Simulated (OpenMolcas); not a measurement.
# A workflow on CuN2H4 (Cu(NH2)2)

Wanted: a series of 8 runs (ROHF/ANO-RCC-MB, CASSCF(9,5)/ANO-RCC-VDZP, CASPT2[IPEA 0](9,5)/ANO-RCC-VDZP, SC-NEVPT2(9,5)/ANO-RCC-VDZP, MC-PDFT[tPBE](9,5)/ANO-RCC-VDZP) of CuN2H4 (Cu(NH2)2). 

The calculation is run with OpenMolcas 26.06.

### 1 The system as given

CuN2H4 has 7 atoms, charge 0, and is taken as a doublet. As SMILES, `[NH2][Cu][NH2]`. Geometry: a GFN2-xTB relaxation, a rough one for these elements and not checked as a minimum. This is one conformer, not always the lowest.

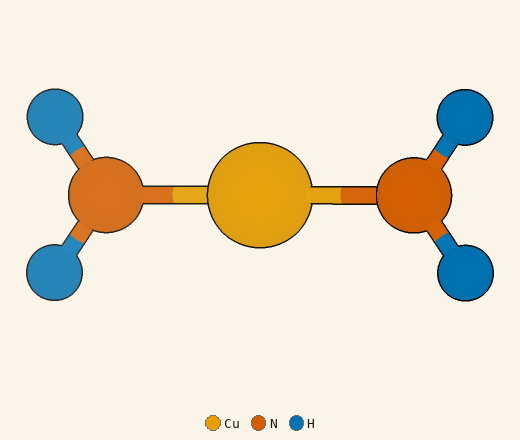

The structure, seen from a chosen angle (copper amber, nitrogen orange, hydrogen blue).

### 2 A single-point energy at ROHF/ANO-RCC-MB (DKH2) (run 1)

Input file input.xyz:

```xyz
7

Cu    -0.000040    -0.001450    -0.000120
N      0.005990    -0.026210     1.753120
H      0.637310     0.496840     2.342780
H     -0.626940    -0.552240     2.337760
N     -0.006340     0.022930    -1.753290
H      0.628890     0.552410    -2.332330
H     -0.638870    -0.492270    -2.347910
```

Input file step1.input:

```
* CuH4N2 Hartree-Fock

&GATEWAY
  COORD
  input.xyz
  BASIS
  ANO-RCC-MB
  GROUP
  NoSym

&SEWARD

&SCF
  UHF
  SPIN
  2
  PRORBITALS
  1 2

&RASSCF
  FILEORB
  $Project.UnaOrb
  SPIN
  2
  NACTEL
  1 0 0
  INACTIVE
  23
  RAS2
  1
  OUTORBITALS
  Canonical
  ORBLISTING
  NoCore
```

The run is started by

```
$ export MOLCAS_MEM=1860
$ pymolcas step1.input > step1.log
```

What it wrote, cut to the lines that bear on the results:

```text
--- Start Module: gateway ---
[...]
--- Stop Module: gateway /rc=_RC_ALL_IS_WELL_ ---
[...]
      Basis functions           32
[...]
--- Start Module: scf ---
[...]
       Convergence after  30 Iterations
[...]
::    Total SCF energy                              -1764.2320812198
[...]
      Total spin, S                                     0.5045919491
[...]
--- Stop Module: scf /rc=_RC_ALL_IS_WELL_ ---
[...]
--- Start Module: rasscf ---
[...]
      Number of active orbitals                  1
[...]
      Spin quantum number                      0.5
[...]
      Active orbitals                            1
[...]
      Number of CSFs                             1
[...]
      Number of root(s) required                 1
[...]
      Convergence after 11 iterations
[...]
      printout of CI-coefficients larger than  0.05 for root  1
      energy=   -1764.230661
      conf/sym  1     Coeff  Weight
             1  u   1.00000 1.00000
      Natural orbitals and occupation numbers for root  1
      sym 1:   1.000000
      ************************************************************************************************************************
      *                                                    Final results                                                     *
[...]
::    RASSCF root number  1 Total energy:  -1764.23066095
[...]
      Total electronic charge=   47.000000
      Total            charge=   -0.000000
[...]
      Dipole Moment (debye):
      Origin of the operator (angstrom)=   -0.0001   -0.0014   -0.0001
                   X=  2.8880E-03               Y=  1.5071E-02               Z=  2.2913E-05           Total=  1.5345E-02
      Quadrupole Moment (debye*angstrom):
[...]
--- Stop Module: rasscf /rc=_RC_ALL_IS_WELL_ ---
[...]
```

Wall time 6 s (1 thread of Intel Xeon at 2.80GHz (Skylake/Cascade Lake), shared host); peak memory 0.41 GiB.

### 3 The vertical excitations at CASSCF(9,5)/ANO-RCC-VDZP (DKH2, RICD fitting, 5 states averaged) (run 2)

input.xyz is that of step 2.

Input file step2.inp:

```
&GATEWAY
COORD=input.xyz
BASIS=ANO-RCC-MB
GROUP=NoSym
&SEWARD
&RASSCF
FILEORB=$CurrDir/step1.RasOrb
ALTER=4
1 14 20
1 15 21
1 16 22
1 17 23
SPIN=2
NACTEL=9 0 0
INACTIVE=19
RAS2=5
CIROOT=5 5 1
ORBLISTING=Nothing
>>> COPY $Project.RunFile RUNFIL1
>>> COPY $Project.RasOrb INPORB
&GATEWAY
COORD=input.xyz
BASIS=ANO-RCC-VDZP
GROUP=NoSym
RICD
&SEWARD
>>> COPY $Project.RunFile RUNFIL2
&EXPBAS
&RASSCF
FILEORB=$Project.ExpOrb
SPIN=2
NACTEL=9 0 0
INACTIVE=19
RAS2=5
CIROOT=5 5 1
ORBLISTING=NoCore
ORBAPPEAR=Compact
```

The run is started by

```
$ export MOLCAS_MEM=1860
$ pymolcas step2.inp > step2.log
```

What it wrote:

```text
--- Start Module: gateway ---

                                              &GATEWAY

                       available to each process: 1.9 GB of memory, 1 thread

++    Symmetry information:
      ---------------------

                    Character Table for C1

                             E
                    a        1  x, y, xy, Rz, z, xz, Ry, yz, Rx, I
--

++    Basis set information:
      ----------------------

      Basis set label: CU.ANO-RCC...4S3P1D.

      Electronic valence basis set:
      ------------------
      Associated Effective Charge  29.000000 au
      Associated Actual Charge     29.000000 au
      Nuclear Model: Point charge

      Shell  nPrim  nBasis  Cartesian Spherical Contaminant
         s      21       4        X
         p      15       3        X
         d      10       1                 X

      Basis set label: N.ANO-RCC...2S1P.

      Electronic valence basis set:
      ------------------
      Associated Effective Charge   7.000000 au
      Associated Actual Charge      7.000000 au
      Nuclear Model: Point charge

      Shell  nPrim  nBasis  Cartesian Spherical Contaminant
         s      14       2        X
         p       9       1        X

      Basis set label: H.ANO-RCC...1S.

      Electronic valence basis set:
      ------------------
      Associated Effective Charge   1.000000 au
      Associated Actual Charge      1.000000 au
      Nuclear Model: Point charge

      Shell  nPrim  nBasis  Cartesian Spherical Contaminant
         s       8       1        X

      Basis set label: N.ANO-RCC...2S1P.

      Electronic valence basis set:
      ------------------
      Associated Effective Charge   7.000000 au
      Associated Actual Charge      7.000000 au
      Nuclear Model: Point charge

      Shell  nPrim  nBasis  Cartesian Spherical Contaminant
         s      14       2        X
         p       9       1        X

      Basis set label: H.ANO-RCC...1S.

      Electronic valence basis set:
      ------------------
      Associated Effective Charge   1.000000 au
      Associated Actual Charge      1.000000 au
      Nuclear Model: Point charge

      Shell  nPrim  nBasis  Cartesian Spherical Contaminant
         s       8       1        X
--

++    Molecular structure info:
      -------------------------

                    ************************************************
                    **** Cartesian Coordinates / bohr, angstrom ****
                    ************************************************

     Center  Label                x              y              z                     x              y              z
        1      CU1             -0.000076      -0.002740      -0.000227             -0.000040      -0.001450      -0.000120
        2      N2               0.011319      -0.049530       3.312917              0.005990      -0.026210       1.753120
        3      H3               1.204341       0.938892       4.427213              0.637310       0.496840       2.342780
        4      H4              -1.184745      -1.043582       4.417726             -0.626940      -0.552240       2.337760
        5      N5              -0.011981       0.043331      -3.313238             -0.006340       0.022930      -1.753290
        6      H6               1.188430       1.043904      -4.407465              0.628890       0.552410      -2.332330
        7      H7              -1.207289      -0.930255      -4.436907             -0.638870      -0.492270      -2.347910

                    ***************************************
                    *    InterNuclear Distances / bohr    *
                    ***************************************

               1 CU1           2 N2            3 H3            4 H4            5 N5            6 H6
    1 CU1      0.000000
    2 N2       3.313493        0.000000
    3 H3       4.683963        1.908385        0.000000
    4 H4       4.690960        1.907699        3.104517        0.000000
    5 N5       3.313353        6.626846        7.886447        7.894591        0.000000
    6 H6       4.683135        7.885777        8.835316        9.374089        1.907738        0.000000
    7 H7       4.690606        7.894330        9.374555        8.855387        1.907686        3.104455

               7 H7
    7 H7       0.000000

                    *******************************************
                    *    InterNuclear Distances / angstrom    *
                    *******************************************

               1 CU1           2 N2            3 H3            4 H4            5 N5            6 H6
    1 CU1      0.000000
    2 N2       1.753425        0.000000
    3 H3       2.478646        1.009874        0.000000
    4 H4       2.482349        1.009511        1.642840        0.000000
    5 N5       1.753351        3.506776        4.173328        4.177637        0.000000
    6 H6       2.478208        4.172973        4.675448        4.960555        1.009531        0.000000
    7 H7       2.482162        4.177500        4.960801        4.686069        1.009504        1.642807

               7 H7
    7 H7       0.000000

                    **************************************
                    *    Valence Bond Angles / degree    *
                    **************************************
                          Atom centers                 Phi
                      3 H3       2 N2       4 H4       108.89
                      6 H6       5 N5       7 H7       108.91
--

            Nuclear Potential Energy            173.98285557 au

--- Stop Module: gateway /rc=_RC_ALL_IS_WELL_ ---

--- Start Module: seward ---

                                              &SEWARD

[... 95 lines left out ...]
      weights                                0.200 0.200 0.200 0.200 0.200
[... 44 lines left out ...]
      Convergence after 15 iterations
[... 10 lines left out ...]
      printout of CI-coefficients larger than  0.05 for root  1
[... 1 line left out ...]
      conf/sym  11111     Coeff  Weight
[... 5 lines left out ...]
      energy=   -1764.222433
[... 5 lines left out ...]
      printout of CI-coefficients larger than  0.05 for root  3
[... 1 line left out ...]
      conf/sym  11111     Coeff  Weight
[... 4 lines left out ...]
      energy=   -1764.178044
[... 3 lines left out ...]
      printout of CI-coefficients larger than  0.05 for root  5
[... 1 line left out ...]
      conf/sym  11111     Coeff  Weight
[... 7 lines left out ...]
      Natural orbitals and occupation numbers for root  2
[... 5 lines left out ...]
      Natural orbitals and occupation numbers for root  4
[... 6 lines left out ...]
      *                                                    Final results                                                     *
[... 6 lines left out ...]
      RASSCF energy for state  5                  -1764.17790223
[... 12 lines left out ...]
::    RASSCF root number  1 Total energy:  -1764.22879306
[... 1 line left out ...]
::    RASSCF root number  3 Total energy:  -1764.18739483
[... 1 line left out ...]
::    RASSCF root number  5 Total energy:  -1764.17790223
[... 29 lines left out ...]
      Dipole Moment (debye):
[... 101 lines left out ...]
      Dipole Moment (debye):
[... 103 lines left out ...]
      Dipole Moment (debye):
[... 101 lines left out ...]
      Dipole Moment (debye):
[... 101 lines left out ...]
      Dipole Moment (debye):
[... 74 lines left out ...]
      Natural orbitals for root   2 are written to the RASORB.2 file
[... 1 line left out ...]
      Natural orbitals for root   4 are written to the RASORB.4 file
[... 1 line left out ...]
      Spin density orbitals for root   1 are written to the SPDORB.1 file
[... 1 line left out ...]
      Spin density orbitals for root   3 are written to the SPDORB.3 file
[... 1 line left out ...]
      Spin density orbitals for root   5 are written to the SPDORB.5 file
[... 276 lines left out ...]
      weights                                0.200 0.200 0.200 0.200 0.200
[... 38 lines left out ...]
      Convergence after 17 iterations
[... 10 lines left out ...]
      printout of CI-coefficients larger than  0.05 for root  1
[... 1 line left out ...]
      conf/sym  11111     Coeff  Weight
[... 4 lines left out ...]
      energy=   -1764.446761
[... 5 lines left out ...]
      printout of CI-coefficients larger than  0.05 for root  3
[... 1 line left out ...]
      conf/sym  11111     Coeff  Weight
[... 6 lines left out ...]
      energy=   -1764.415750
[... 4 lines left out ...]
      printout of CI-coefficients larger than  0.05 for root  5
[... 1 line left out ...]
      conf/sym  11111     Coeff  Weight
[... 5 lines left out ...]
      Natural orbitals and occupation numbers for root  2
[... 5 lines left out ...]
      Natural orbitals and occupation numbers for root  4
[... 6 lines left out ...]
      *                                                    Final results                                                     *
[... 6 lines left out ...]
      RASSCF energy for state  5                  -1764.41542851
[... 12 lines left out ...]
::    RASSCF root number  1 Total energy:  -1764.45166416
[... 1 line left out ...]
::    RASSCF root number  3 Total energy:  -1764.42317799
[... 1 line left out ...]
::    RASSCF root number  5 Total energy:  -1764.41542851
[... 67 lines left out ...]
      Dipole Moment (debye):
[... 105 lines left out ...]
      Dipole Moment (debye):
[... 107 lines left out ...]
      Dipole Moment (debye):
[... 105 lines left out ...]
      Dipole Moment (debye):
[... 27 lines left out ...]
      Total electronic spin=    1.000000
--

      LoProp population analysis for root number:  4
      -----------------------------------------------

++    LoProp analysis:
      ----------------

++    Static properties:
      ------------------

      LoProp Charges per center

                   CU1      N2       H3       H4       N5       H6       H7
      Nuclear     29.0000   7.0000   1.0000   1.0000   7.0000   1.0000   1.0000
      Electronic -27.6096  -8.1094  -0.7931  -0.7927  -8.1095  -0.7931  -0.7927

      Total        1.3904  -1.1094   0.2069   0.2073  -1.1095   0.2069   0.2073
--

      Natural Bond Order analysis for root number:  4

++    Natural Bond Order analysis
      ---------------------------
      Based on LoProp computed density
      -------------------------------------------------------------------------------------
      Atom A       Atom B       Bond Order
      -------------------------------------------------------------------------------------
      NBO located      0.977 non-bonded electrons on atom CU1
      NBO located      0.988 non-bonded electrons on atom CU1
      NBO located      0.991 non-bonded electrons on atom CU1
      NBO located      0.993 non-bonded electrons on atom CU1
      NBO located      0.999 non-bonded electrons on atom CU1
      NBO located      0.999 non-bonded electrons on atom CU1
      NBO located      0.999 non-bonded electrons on atom CU1
      NBO located      1.000 non-bonded electrons on atom CU1
      NBO located      1.000 non-bonded electrons on atom CU1
      NBO located      1.000 non-bonded electrons on atom CU1
      NBO located      1.000 non-bonded electrons on atom CU1
      NBO located      0.997 non-bonded electrons on atom N2
      NBO located      0.997 non-bonded electrons on atom N5
      The remaining   12.649 electrons are to be considered as diffuse
--

--

      Von Neumann Entropy (Root   5) =  0.50000

      Mulliken population analysis for root number:  5
      -----------------------------------------------

++    Molecular charges:
      ------------------

      Mulliken charges per centre and basis function type
      ---------------------------------------------------

                CU1     N2      H3      H4      N5      H6      H7
      1s       2.0000  1.9994  0.8663  0.8666  1.9994  0.8665  0.8666
      2s       2.0000  1.3299  0.0222  0.0224  1.3296  0.0222  0.0224
      2px      2.0000  1.3934  0.0374  0.0376  1.3912  0.0376  0.0375
[... 33 lines of this table left out ...]
      N-E      1.1009 -0.5782  0.0142  0.0136 -0.5779  0.0139  0.0136

      Total electronic charge=   47.000000

      Total            charge=   -0.000000
--

      Expectation values of various properties for root number:  5
      -----------------------------------------------------------

++    Molecular properties:
      ---------------------

      Charge (e):
                      =   -0.0000
      Dipole Moment (debye):
      Origin of the operator (angstrom)=   -0.0001   -0.0014   -0.0001
                   X=  1.0296E-03               Y=  1.3802E-02               Z=  4.6853E-06           Total=  1.3841E-02
      Quadrupole Moment (debye*angstrom):
      Origin of the operator (angstrom)=   -0.0001   -0.0014   -0.0001
                  XX= -2.5342E+01              XY=  3.8649E+00              XZ= -4.5875E-03              YY= -2.6821E+01
                  YZ=  6.6690E-02              ZZ= -2.8331E+01
      In traceless form (debye*angstrom)
                  XX=  2.2334E+00              XY=  5.7973E+00              XZ= -6.8813E-03              YY=  1.5592E-02
                  YZ=  1.0003E-01              ZZ= -2.2490E+00
--

      Mulliken spin population analysis for root number:  5
      ---------------------------------------------------

++    Molecular charges:
      ------------------

      Mulliken spin population per centre and basis function type
      ---------------------------------------------------

                CU1     N2      H3      H4      N5      H6      H7
      1s       0.0000  0.0000 -0.0000 -0.0000  0.0000 -0.0000 -0.0000
      2s       0.0000  0.0000 -0.0000 -0.0000  0.0000 -0.0000 -0.0000
      2px      0.0000  0.0000 -0.0000 -0.0000  0.0000 -0.0000 -0.0000
[... 31 lines of this table left out ...]
      Total    0.9996  0.0003 -0.0000 -0.0000  0.0003 -0.0000 -0.0000

      Total electronic spin=    1.000000
--

      LoProp population analysis for root number:  5
      -----------------------------------------------

++    LoProp analysis:
      ----------------

++    Static properties:
      ------------------

      LoProp Charges per center

                   CU1      N2       H3       H4       N5       H6       H7
      Nuclear     29.0000   7.0000   1.0000   1.0000   7.0000   1.0000   1.0000
      Electronic -27.6099  -8.1092  -0.7931  -0.7927  -8.1093  -0.7931  -0.7927

      Total        1.3901  -1.1092   0.2069   0.2073  -1.1093   0.2069   0.2073
--

      Natural Bond Order analysis for root number:  5

++    Natural Bond Order analysis
      ---------------------------
      Based on LoProp computed density
      -------------------------------------------------------------------------------------
      Atom A       Atom B       Bond Order
      -------------------------------------------------------------------------------------
      NBO located      0.979 non-bonded electrons on atom CU1
      NBO located      0.988 non-bonded electrons on atom CU1
      NBO located      0.991 non-bonded electrons on atom CU1
      NBO located      0.993 non-bonded electrons on atom CU1
      NBO located      0.999 non-bonded electrons on atom CU1
      NBO located      0.999 non-bonded electrons on atom CU1
      NBO located      0.999 non-bonded electrons on atom CU1
      NBO located      1.000 non-bonded electrons on atom CU1
      NBO located      1.000 non-bonded electrons on atom CU1
      NBO located      1.000 non-bonded electrons on atom CU1
      NBO located      1.000 non-bonded electrons on atom CU1
      NBO located      0.997 non-bonded electrons on atom N2
      NBO located      0.997 non-bonded electrons on atom N5
      The remaining   12.648 electrons are to be considered as diffuse
--

--

      Average orbitals are written to the RASORB file
      Natural orbitals for root   1 are written to the RASORB.1 file
      Natural orbitals for root   2 are written to the RASORB.2 file
      Natural orbitals for root   3 are written to the RASORB.3 file
      Natural orbitals for root   4 are written to the RASORB.4 file
      Natural orbitals for root   5 are written to the RASORB.5 file
      Spin density orbitals for root   1 are written to the SPDORB.1 file
      Spin density orbitals for root   2 are written to the SPDORB.2 file
      Spin density orbitals for root   3 are written to the SPDORB.3 file
      Spin density orbitals for root   4 are written to the SPDORB.4 file
      Spin density orbitals for root   5 are written to the SPDORB.5 file

--- Stop Module: rasscf /rc=_RC_ALL_IS_WELL_ ---
           step2.RasOrb.4 step2.RasOrb.3 step2.RasOrb.1 step2.RasOrb.5 step2.RasOrb step2.RasOrb.2 step2.rasscf.h5 step2.SpdOrb.2 step2.SpdOrb.3 step2.SpdOrb.4 step2.SpdOrb.5
           step2.SpdOrb.1 xmldump
--- Module rasscf spent 6 seconds ---

.##################.
.# Happy landing! #.
.##################.

    Timing: Wall=18.81 User=17.07 System=1.53
```

Wall time 19 s (1 thread of Intel Xeon at 2.80GHz (Skylake/Cascade Lake), shared host); peak memory 0.41 GiB.

The roots found:

```
excited state  energy (eV)
            1        0.133
            2        0.775
            3        0.977
            4        0.986
```

Runs 3 to 7 aren't shown in full; the table further down has their settings and results.

(Part 1 of 2 ends here.)
